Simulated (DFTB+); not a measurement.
**Geometry relaxation of C3H7O (charge −1) (part 1 of 2)**

C3H7O, charge −1, SMILES CCC[O-], computed with DFTB2, R-SCC (DFTB+ 25.1).

The geometry comes from this level: GFN2-xTB.

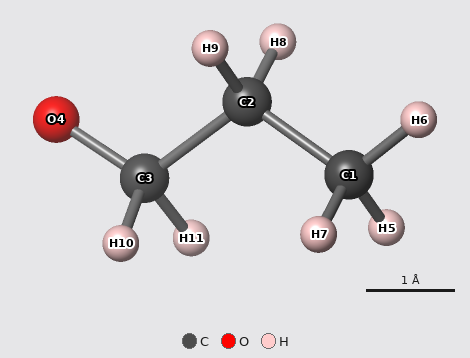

Figure 1. The input geometry (ball-and-stick view, seen at a tilt; atoms are numbered from 1 in the order of the input). Bond lengths as drawn: C–C 1.52 to 1.58 Å, C–H 1.09 to 1.16 Å and C–O 1.30 Å.

Key numbers

```json
{"quantity": "outcome", "value": "converged"}
{"quantity": "Mermin free energy", "value": "−11.069414 hartree"}
{"quantity": "basis functions", "value": "23"}
{"quantity": "largest force", "value": "0.072 eV/Å"}
{"quantity": "HOMO", "value": "2.75 eV"}
{"quantity": "LUMO", "value": "11.33 eV"}
{"quantity": "hardware", "value": "1 thread of Intel Xeon (Granite Rapids), 32 GiB of memory available, shared host"}
{"quantity": "peak memory", "value": "0.071 GiB"}
```

Remarks

Settings chosen away from the usual ones: optimiser.

The input (dftb_in.hsd)
```
# DFTB2 geometry optimisation
Geometry = xyzFormat {
  <<< "geo.xyz"
}
Driver = ConjugateGradient {
  MovedAtoms = 1:-1
  MaxForceComponent = 0.001
  MaxSteps = 100
  AppendGeometries = Yes
}
Hamiltonian = DFTB {
  SCC = Yes
  SlaterKosterFiles = Type2FileNames {
    Prefix = "slakos/"
    Separator = ""
    Suffix = ".spl"
    LowerCaseTypeName = Yes
  }
  MaxAngularMomentum = {
    C = "p"
    O = "p"
    H = "s"
  }
  Charge = -1
}
Analysis = {
  PrintForces = Yes
}
Options = {
  WriteResultsTag = Yes
}
ParserOptions = {
  ParserVersion = 14
}
```

File geo.xyz
```
11

C     -0.979370     0.831570    -0.195920
C     -0.092760    -0.101500     0.615160
C      1.057080    -0.770950    -0.236770
O      1.831030    -1.583080     0.412870
H     -1.452790     0.285440    -1.012740
H     -1.766500     1.281190     0.417510
H     -0.383390     1.634310    -0.630950
H     -0.694070    -0.903420     1.053370
H      0.375450     0.447090     1.437520
H      1.604220     0.128710    -0.725700
H      0.501120    -1.249350    -1.134360
```

Run as:
```bash
dftb+ > run.log
```

The program's output
```
|  DFTB+ development version (commit: a23bfb2)

Reading input file 'dftb_in.hsd'
Parser version: 14

--------------------------------------------------------------------------------
Reading SK-files:
./slakos/cc.spl
./slakos/co.spl
./slakos/ch.spl
./slakos/oo.spl
./slakos/oh.spl
./slakos/hh.spl
Done.
WARNING!
-> This driver is deprecated and will be removed in future versions.
Please use the GeometryOptimisation driver instead.
Path: dftbplusinput/Driver/ConjugateGradient
Line: 5-10 (File: dftb_in.hsd)

Processed input in HSD format written to 'dftb_pin.hsd'

Starting initialization...
--------------------------------------------------------------------------------
WARNING!
-> Dipole printed for a charged system : origin dependent quantity
OpenMP threads:              1
Chosen random seed:          1061376167
Current stacksize:           unlimited
Mode:                        Conjugate gradient relaxation
Self consistent charges:     Yes
SCC-tolerance:                 0.100000E-04
Max. scc iterations:                    100
Shell resolved Hubbard:      No
Spin polarisation:           No
Nr. of up electrons:            13.000000
Nr. of down electrons:          13.000000
Periodic boundaries:         No
Electronic solver:           Relatively robust
Mixer:                       Broyden mixer
Mixing parameter:                  0.200000
Nr. of chrg. vec. in memory:            100
Max. SCC-cycles:                        100
Nr. of moved atoms:                      11
Max. nr. of geometry steps:             100
Force tolerance:               0.100000E-02
Electronic temperature:              0.100000E-07 H      0.272114E-06 eV
Initial charges:             Set automatically (system chrg:  -0.100E+01)
Included shells:             C:  s, p
                             O:  s, p
                             H:  s
Extra options:
                             Mulliken analysis
Force type                   original

--------------------------------------------------------------------------------

***  Geometry step: 0

 iSCC Total electronic   Diff electronic      SCC error
    1   -0.11170249E+02    0.00000000E+00    0.88770236E+00
    2   -0.11194093E+02   -0.11170249E+02    0.62053818E+00
    3   -0.11216496E+02   -0.23843850E-01    0.10145978E+00
    4   -0.11215915E+02   -0.22403059E-01    0.14139130E+00
    5   -0.11217292E+02    0.58074797E-03    0.90326419E-02
    6   -0.11217297E+02   -0.13766586E-02    0.33179544E-02
    7   -0.11217298E+02   -0.50757946E-05    0.25910934E-03
    8   -0.11217298E+02   -0.84168824E-06    0.13822539E-03
    9   -0.11217298E+02    0.70428996E-10    0.25205197E-04
   10   -0.11217298E+02   -0.13833557E-08    0.85522298E-06

Total Energy:                      -11.0623762827 H         -301.0226 eV
Extrapolated to 0K:                -11.0623762827 H         -301.0226 eV
Total Mermin free energy:          -11.0623762827 H         -301.0226 eV
Force related energy:              -11.0623762827 H         -301.0226 eV

Maximal force component:             0.228467E-01
Averaged force norm:                 0.176122E-01

--------------------------------------------------------------------------------

***  Geometry step: 1

 iSCC Total electronic   Diff electronic      SCC error
    1   -0.11187761E+02    0.00000000E+00    0.16805416E+00
    2   -0.11190123E+02    0.29536430E-01    0.94169544E-01
    3   -0.11191257E+02   -0.23612163E-02    0.21568740E-01
    4   -0.11191267E+02   -0.11343182E-02    0.49413652E-02
    5   -0.11191270E+02   -0.99001774E-05    0.14924254E-02
    6   -0.11191270E+02   -0.28412275E-05    0.64436506E-04
    7   -0.11191270E+02   -0.47315973E-07    0.81786818E-04
    8   -0.11191270E+02    0.20868285E-09    0.23486314E-05

Total Energy:                      -11.0616211283 H         -301.0020 eV
Extrapolated to 0K:                -11.0616211283 H         -301.0020 eV
Total Mermin free energy:          -11.0616211283 H         -301.0020 eV
Force related energy:              -11.0616211283 H         -301.0020 eV

Maximal force component:             0.581142E-01
Averaged force norm:                 0.378457E-01

--------------------------------------------------------------------------------

***  Geometry step: 2

 iSCC Total electronic   Diff electronic      SCC error
    1   -0.11204331E+02    0.00000000E+00    0.79679177E-01
    2   -0.11204745E+02   -0.13061175E-01    0.49552345E-01
    3   -0.11205012E+02   -0.41373982E-03    0.85821995E-02
    4   -0.11205016E+02   -0.26753113E-03    0.11233235E-02
    5   -0.11205016E+02   -0.33593712E-05    0.50404901E-03
    6   -0.11205016E+02   -0.12938399E-06    0.21813639E-04
    7   -0.11205016E+02   -0.67181407E-08    0.23189566E-04
    8   -0.11205016E+02    0.13645973E-10    0.53682145E-06

Total Energy:                      -11.0665249279 H         -301.1355 eV
Extrapolated to 0K:                -11.0665249279 H         -301.1355 eV
Total Mermin free energy:          -11.0665249279 H         -301.1355 eV
Force related energy:              -11.0665249279 H         -301.1355 eV

Maximal force component:             0.211788E-01
Averaged force norm:                 0.130033E-01

--------------------------------------------------------------------------------

***  Geometry step: 3

 iSCC Total electronic   Diff electronic      SCC error
    1   -0.11207024E+02    0.00000000E+00    0.95064487E-01
    2   -0.11207812E+02   -0.20084649E-02    0.53733731E-01
    3   -0.11208202E+02   -0.78773630E-03    0.57289849E-02
    4   -0.11208202E+02   -0.38994177E-03    0.18013221E-02
    5   -0.11208202E+02   -0.34854215E-06    0.26135364E-03
    6   -0.11208202E+02   -0.27556754E-06    0.56607125E-04
    7   -0.11208202E+02   -0.75135542E-08    0.19486153E-04
    8   -0.11208202E+02   -0.30502711E-09    0.58849558E-06

Total Energy:                      -11.0687602698 H         -301.1963 eV
Extrapolated to 0K:                -11.0687602698 H         -301.1963 eV
Total Mermin free energy:          -11.0687602698 H         -301.1963 eV
Force related energy:              -11.0687602698 H         -301.1963 eV

Maximal force component:             0.609191E-02
Averaged force norm:                 0.440003E-02

--------------------------------------------------------------------------------

***  Geometry step: 4

 iSCC Total electronic   Diff electronic      SCC error
    1   -0.11207986E+02    0.00000000E+00    0.58321038E-02
    2   -0.11207989E+02    0.21673808E-03    0.33901511E-02
    3   -0.11207990E+02   -0.28005086E-05    0.26536148E-03
    4   -0.11207990E+02   -0.14852530E-05    0.21162918E-04
    5   -0.11207990E+02   -0.20697879E-08    0.13683248E-04
    6   -0.11207990E+02   -0.13431034E-10    0.14401805E-05

Total Energy:                      -11.0687708660 H         -301.1966 eV
Extrapolated to 0K:                -11.0687708660 H         -301.1966 eV
Total Mermin free energy:          -11.0687708660 H         -301.1966 eV
Force related energy:              -11.0687708660 H         -301.1966 eV

Maximal force component:             0.458077E-02
Averaged force norm:                 0.387402E-02

--------------------------------------------------------------------------------

***  Geometry step: 5

 iSCC Total electronic   Diff electronic      SCC error
    1   -0.11202396E+02    0.00000000E+00    0.41162316E-01
    2   -0.11202552E+02    0.55935514E-02    0.23493715E-01
    3   -0.11202633E+02   -0.15565373E-03    0.57107391E-02
    4   -0.11202634E+02   -0.80510644E-04    0.52819405E-03
    5   -0.11202634E+02   -0.13681711E-05    0.42269953E-03
    6   -0.11202634E+02   -0.26320294E-07    0.35035938E-04
    7   -0.11202634E+02   -0.61266157E-08    0.72734850E-05

Total Energy:                      -11.0686854942 H         -301.1943 eV
Extrapolated to 0K:                -11.0686854942 H         -301.1943 eV
Total Mermin free energy:          -11.0686854942 H         -301.1943 eV
Force related energy:              -11.0686854942 H         -301.1943 eV

Maximal force component:             0.155928E-01
Averaged force norm:                 0.782969E-02

--------------------------------------------------------------------------------

***  Geometry step: 6

 iSCC Total electronic   Diff electronic      SCC error
    1   -0.11205448E+02    0.00000000E+00    0.21040492E-01
    2   -0.11205486E+02   -0.28142162E-02    0.12352999E-01
    3   -0.11205508E+02   -0.38141673E-04    0.28857466E-02
    4   -0.11205508E+02   -0.21135676E-04    0.32119474E-03
    5   -0.11205508E+02   -0.38300985E-06    0.22259305E-03
    6   -0.11205508E+02   -0.23726159E-08    0.17288037E-04
    7   -0.11205508E+02   -0.14704469E-08    0.87070501E-06

Total Energy:                      -11.0690843934 H         -301.2051 eV
Extrapolated to 0K:                -11.0690843934 H         -301.2051 eV
Total Mermin free energy:          -11.0690843934 H         -301.2051 eV
Force related energy:              -11.0690843934 H         -301.2051 eV

Maximal force component:             0.511341E-02
Averaged force norm:                 0.319122E-02

--------------------------------------------------------------------------------

***  Geometry step: 7

 iSCC Total electronic   Diff electronic      SCC error
    1   -0.11209345E+02    0.00000000E+00    0.79870003E-02
    2   -0.11209352E+02   -0.38371301E-02    0.44495012E-02
    3   -0.11209356E+02   -0.72430595E-05    0.80497024E-03
    4   -0.11209356E+02   -0.38279554E-05    0.84480108E-04
    5   -0.11209356E+02   -0.64937593E-07    0.59010272E-04
    6   -0.11209356E+02   -0.60418159E-09    0.45921701E-05

Total Energy:                      -11.0692758265 H         -301.2103 eV
Extrapolated to 0K:                -11.0692758265 H         -301.2103 eV
Total Mermin free energy:          -11.0692758265 H         -301.2103 eV
Force related energy:              -11.0692758265 H         -301.2103 eV

Maximal force component:             0.453360E-02
Averaged force norm:                 0.259398E-02

--------------------------------------------------------------------------------

***  Geometry step: 8

 iSCC Total electronic   Diff electronic      SCC error
    1   -0.11208853E+02    0.00000000E+00    0.11068478E-02
    2   -0.11208853E+02    0.50292352E-03    0.61965531E-03
    3   -0.11208853E+02   -0.13646252E-06    0.10652383E-03
    4   -0.11208853E+02   -0.72433609E-07    0.12048696E-04
    5   -0.11208853E+02   -0.11757226E-08    0.13882523E-05

Total Energy:                      -11.0692806951 H         -301.2105 eV
Extrapolated to 0K:                -11.0692806951 H         -301.2105 eV
Total Mermin free energy:          -11.0692806951 H         -301.2105 eV
Force related energy:              -11.0692806951 H         -301.2105 eV

Maximal force component:             0.348047E-02
Averaged force norm:                 0.221107E-02

--------------------------------------------------------------------------------

***  Geometry step: 9

 iSCC Total electronic   Diff electronic      SCC error
    1   -0.11212563E+02    0.00000000E+00    0.64951380E-02
    2   -0.11212565E+02   -0.37097057E-02    0.47879552E-02
    3   -0.11212565E+02   -0.13827300E-05    0.68924955E-03
    4   -0.11212566E+02   -0.87977976E-06    0.81568640E-04
    5   -0.11212566E+02   -0.66052589E-07    0.43186315E-04
    6   -0.11212566E+02   -0.14510704E-09    0.62009955E-05

Total Energy:                      -11.0692992216 H         -301.2110 eV
Extrapolated to 0K:                -11.0692992216 H         -301.2110 eV
Total Mermin free energy:          -11.0692992216 H         -301.2110 eV
Force related energy:              -11.0692992216 H         -301.2110 eV

Maximal force component:             0.746776E-02
Averaged force norm:                 0.336976E-02

--------------------------------------------------------------------------------

***  Geometry step: 10

 iSCC Total electronic   Diff electronic      SCC error
    1   -0.11210847E+02    0.00000000E+00    0.30338955E-02
    2   -0.11210848E+02    0.17180838E-02    0.22400521E-02
    3   -0.11210848E+02   -0.31132195E-06    0.33583917E-03
    4   -0.11210848E+02   -0.19598170E-06    0.39410263E-04
    5   -0.11210848E+02   -0.14970579E-07    0.11234863E-04
    6   -0.11210848E+02   -0.50038196E-10    0.27382447E-05

Total Energy:                      -11.0693569583 H         -301.2125 eV
Extrapolated to 0K:                -11.0693569583 H         -301.2125 eV
Total Mermin free energy:          -11.0693569583 H         -301.2125 eV
Force related energy:              -11.0693569583 H         -301.2125 eV

Maximal force component:             0.229365E-02
Averaged force norm:                 0.142295E-02

--------------------------------------------------------------------------------

***  Geometry step: 11

 iSCC Total electronic   Diff electronic      SCC error
    1   -0.11210066E+02    0.00000000E+00    0.10549802E-01
    2   -0.11210075E+02    0.78240548E-03    0.61308585E-02
    3   -0.11210081E+02   -0.97627083E-05    0.98890829E-03
    4   -0.11210081E+02   -0.52917426E-05    0.11540141E-03
    5   -0.11210081E+02   -0.34833405E-07    0.73194260E-04
    6   -0.11210081E+02   -0.13056045E-09    0.21301295E-05

Total Energy:                      -11.0693983744 H         -301.2137 eV
Extrapolated to 0K:                -11.0693983744 H         -301.2137 eV
Total Mermin free energy:          -11.0693983744 H         -301.2137 eV
Force related energy:              -11.0693983744 H         -301.2137 eV

Maximal force component:             0.162752E-02
Averaged force norm:                 0.123002E-02

--------------------------------------------------------------------------------

***  Geometry step: 12
```

The DFTB+ run behind this (11 atoms in its input) took 0.18 s on one thread of Intel Xeon 6975P-C (Granite Rapids). The machine was shared with other jobs, which can slow a run.
